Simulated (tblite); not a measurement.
Si2N3H6: nudged elastic band

The run: nudged elastic band of Si2N3H6, multiplicity 2, SMILES [NH][SiH]1N[SiH2]N1. Method and program: GFN2-xTB, R-SCC (tblite 0.8.0).

The geometry comes from this level: GFN2-xTB.

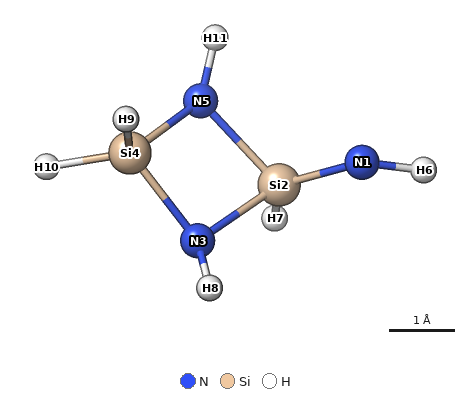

The structure as given in the input (ball-and-stick view, seen at a tilt; atoms are numbered from 1 in the order of the input).

The input (run.py):
```python
import json
import numpy as np
from ase.io.zmatrix import parse_zmatrix
from tblite.ase import TBLite
from ase.units import Debye
from ase.optimize import BFGS
from ase.mep import NEB
from ase.optimize import LBFGS

system = parse_zmatrix("""
N
Si 1 1.659929
N 2 1.78559 1 110.13542
Si 3 1.737258 2 96.99961 1 100.8148
N 4 1.738055 3 83.87002 2 7.69395
H 1 1.007709 2 122.06499 5 -135.13434
H 2 1.454117 1 131.94469 6 1.08791
H 3 1.004644 4 125.95239 5 149.76199
H 4 1.457565 3 116.25598 8 33.70186
H 4 1.456849 9 114.74453 5 -131.77323
H 5 1.004419 4 125.70392 10 100.49079
""")
start = system.get_positions()

system.calc = TBLite(
    method="GFN2-xTB",
    charge=0,
    multiplicity=2,
    accuracy=0.1,
    verbosity=0,
)
BFGS(system, logfile=None).run(fmax=0.01, steps=300)
end = system.copy()
ids, moving = [6, 1, 0, 5], [5]
end.rotate_dihedral(*ids, 240, indices=moving)
end.calc = TBLite(method="GFN2-xTB", multiplicity=2, accuracy=0.1, verbosity=0)
BFGS(end, logfile=None).run(fmax=0.01, steps=300)
print(f"dihedral: start {system.get_dihedral(*ids):.1f}, end {end.get_dihedral(*ids):.1f} degrees")
images = [system]
span = (end.get_dihedral(*ids) - system.get_dihedral(*ids)) % 360
for n in range(1, 8):
    im = system.copy()
    im.rotate_dihedral(*ids, span * n / 8, indices=moving)
    im.calc = TBLite(
    method="GFN2-xTB",
    charge=0,
    multiplicity=2,
    accuracy=0.1,
    verbosity=0,
)
    images.append(im)
images.append(end)
neb = NEB(images, k=0.1, climb=True, method="improvedtangent", remove_rotation_and_translation=True)
opt = LBFGS(neb, logfile="-")
done = opt.run(fmax=0.05, steps=100)
e = np.array([im.get_potential_energy() for im in images])
print("converged:", done)
print("image  dihedral   E - E(start)/(eV)")
for n, im in enumerate(images):
    print(f"{n:4d} {im.get_dihedral(*ids):9.1f} {(e[n] - e[0]):14.5f}")
print(f"barrier forward {(e.max() - e[0]):.5f}, backward {(e.max() - e[-1]):.5f} eV")
json.dump(dict(energy=system.get_potential_energy(), forces=system.get_forces().tolist(), dipole=system.get_dipole_moment().tolist(), charges=system.get_charges().tolist(),
               symbols=system.get_chemical_symbols(), start=start.tolist(), final=system.positions.tolist(), success=bool(done), scan_energies=e.tolist(), frames=[im.positions.tolist() for im in images]), open("results.json", "w"))
```

Hardware: 1 thread of Intel Xeon @ 2.50GHz (Skylake/Cascade Lake), 189 GiB of memory available, shared host.

Run as:
```bash
python run.py
```

Output:
```
dihedral: start 1.0, end 179.0 degrees
       Step     Time          Energy          fmax
LBFGS:    0 18:12:12     -415.584349        0.637957
LBFGS:    1 18:12:12     -415.592096        0.391630
LBFGS:    2 18:12:12     -415.601574        0.420620
LBFGS:    3 18:12:13     -415.609451        0.398020
LBFGS:    4 18:12:13     -415.621078        0.343301
LBFGS:    5 18:12:13     -415.626848        0.244325
LBFGS:    6 18:12:14     -415.630174        0.312548
LBFGS:    7 18:12:14     -415.633641        0.339207
LBFGS:    8 18:12:14     -415.638830        0.366755
LBFGS:    9 18:12:14     -415.645235        0.309876
LBFGS:   10 18:12:15     -415.651234        0.205072
LBFGS:   11 18:12:15     -415.654690        0.180890
LBFGS:   12 18:12:15     -415.656218        0.149104
LBFGS:   13 18:12:16     -415.657496        0.202429
LBFGS:   14 18:12:16     -415.659329        0.221505
LBFGS:   15 18:12:16     -415.662062        0.201443
LBFGS:   16 18:12:16     -415.664788        0.154988
LBFGS:   17 18:12:17     -415.666324        0.118678
LBFGS:   18 18:12:17     -415.666964        0.115550
LBFGS:   19 18:12:17     -415.667585        0.123269
LBFGS:   20 18:12:17     -415.668107        0.135955
LBFGS:   21 18:12:17     -415.668764        0.112904
LBFGS:   22 18:12:18     -415.668690        0.110320
LBFGS:   23 18:12:18     -415.668609        0.086778
LBFGS:   24 18:12:18     -415.668300        0.091327
LBFGS:   25 18:12:18     -415.668173        0.071486
LBFGS:   26 18:12:18     -415.668179        0.079244
LBFGS:   27 18:12:19     -415.668271        0.091164
LBFGS:   28 18:12:19     -415.668461        0.095541
LBFGS:   29 18:12:19     -415.668694        0.099967
LBFGS:   30 18:12:19     -415.668839        0.087005
LBFGS:   31 18:12:19     -415.668840        0.071411
LBFGS:   32 18:12:20     -415.668757        0.077033
LBFGS:   33 18:12:20     -415.668659        0.063760
LBFGS:   34 18:12:20     -415.668618        0.055533
LBFGS:   35 18:12:20     -415.668653        0.040201
converged: True
image  dihedral   E - E(start)/(eV)
   0       1.0        0.00000
   1      10.5        0.00936
   2      23.0        0.03182
   3      49.6        0.10718
   4      86.4        0.16579
   5     131.7        0.14274
   6     158.2        0.12653
   7     174.5        0.12005
   8     179.0        0.11902
barrier forward 0.16579, backward 0.04676 eV
```

The last band as extended XYZ (Å, eV, eV/Å):
```
11
Properties=species:S:1:pos:R:3 image=0 energy=-415.83444
N     0.0001    0.0001    0.0004
Si    1.6600    0.0001   -0.0003
N     2.2745    1.6765   -0.0003
Si    2.6513    1.7639    1.6937
N     2.2759    0.0669    1.6745
H    -0.5350   -0.6262   -0.5810
H     2.6319   -0.7789   -0.7504
H     1.8911    2.4185   -0.5578
H     1.7789    2.6028    2.5057
H     4.0761    1.9833    1.9032
H     1.8870   -0.4562    2.4384
11
Properties=species:S:1:pos:R:3 image=1 energy=-415.82508
N     0.0036    0.0339    0.0178
Si    1.6636    0.0243   -0.0343
N     2.3157    1.6826   -0.0138
Si    2.6309    1.7649    1.6913
N     2.2747    0.0634    1.6431
H    -0.5534   -0.6798   -0.4254
H     2.6068   -0.7692   -0.8047
H     2.0044    2.4374   -0.5984
H     1.7132    2.5822    2.4763
H     4.0401    1.9932    1.9799
H     1.8921   -0.4820    2.3943
11
Properties=species:S:1:pos:R:3 image=2 energy=-415.80262
N     0.0011    0.0715   -0.0295
Si    1.6621    0.0383   -0.0562
N     2.3228    1.6900   -0.0164
Si    2.6092    1.7700    1.6907
N     2.2588    0.0672    1.6238
H    -0.5706   -0.7095   -0.3090
H     2.6021   -0.7745   -0.8111
H     2.0815    2.4457   -0.6319
H     1.6812    2.5711    2.4817
H     4.0117    1.9985    2.0125
H     1.9318   -0.5173    2.3716
11
Properties=species:S:1:pos:R:3 image=3 energy=-415.72725
N     0.0142    0.0920   -0.1863
Si    1.6712    0.0467   -0.0729
N     2.3101    1.7042   -0.0127
Si    2.5946    1.7722    1.6902
N     2.2229    0.0723    1.6193
H    -0.5865   -0.7128   -0.1521
H     2.6291   -0.7798   -0.7930
H     2.0995    2.4572   -0.6417
H     1.6753    2.5666    2.4982
H     4.0005    1.9788    2.0120
H     1.9607   -0.5466    2.3653
11
Properties=species:S:1:pos:R:3 image=4 energy=-415.66865
N     0.0488    0.0324   -0.4058
Si    1.6817    0.0480   -0.0745
N     2.2776    1.7178    0.0004
Si    2.5835    1.7625    1.7018
N     2.1923    0.0723    1.6271
H    -0.5910   -0.6181    0.0214
H     2.6393   -0.7923   -0.7804
H     2.0926    2.4689   -0.6373
H     1.6672    2.5691    2.5007
H     3.9938    1.9691    2.0055
H     2.0059   -0.5789    2.3673
11
Properties=species:S:1:pos:R:3 image=5 energy=-415.69170
N     0.1134   -0.1529   -0.5056
Si    1.7184    0.0090   -0.0839
N     2.2692    1.6980    0.0017
Si    2.5588    1.7458    1.7114
N     2.1998    0.0537    1.6239
H    -0.6223   -0.2967    0.1681
H     2.6801   -0.7887   -0.8213
H     2.0561    2.4466   -0.6309
H     1.6119    2.5401    2.4877
H     3.9593    2.0079    2.0158
H     2.0471   -0.6119    2.3591
11
Properties=species:S:1:pos:R:3 image=6 energy=-415.70791
N     0.1330   -0.2861   -0.4609
Si    1.7371   -0.0143   -0.0917
N     2.2562    1.6853    0.0018
Si    2.5412    1.7386    1.7122
N     2.2296    0.0371    1.6158
H    -0.6155   -0.0775    0.1836
H     2.6933   -0.7836   -0.8590
H     2.0518    2.4316   -0.6369
H     1.5678    2.5091    2.4816
H     3.9314    2.0373    2.0287
H     2.0655   -0.6264    2.3510
11
Properties=species:S:1:pos:R:3 image=7 energy=-415.71439
N     0.1355   -0.3489   -0.3970
Si    1.7450   -0.0309   -0.0908
N     2.2467    1.6740    0.0007
Si    2.5291    1.7338    1.7107
N     2.2632    0.0236    1.6113
H    -0.6039    0.0649    0.1532
H     2.6916   -0.7886   -0.8792
H     2.0521    2.4186   -0.6436
H     1.5303    2.4759    2.4775
H     3.9089    2.0670    2.0370
H     2.0931   -0.6386    2.3464
11
Properties=species:S:1:pos:R:3 image=8 energy=-415.71541
N     0.1387   -0.3594   -0.3826
Si    1.7485   -0.0378   -0.0856
N     2.2450    1.6688    0.0014
Si    2.5332    1.7334    1.7106
N     2.2809    0.0200    1.6122
H    -0.6009    0.1032    0.1258
H     2.6867   -0.7975   -0.8803
H     2.0296    2.4121   -0.6373
H     1.5278    2.4659    2.4783
H     3.9089    2.0824    2.0396
H     2.0933   -0.6404    2.3442
```

Key numbers:

| quantity | value |
| --- | --- |
| outcome | converged |
| wall time | 12 s |
| peak memory | 0.092 GiB |

The record of the run, not the program, notes: no spin polarisation.
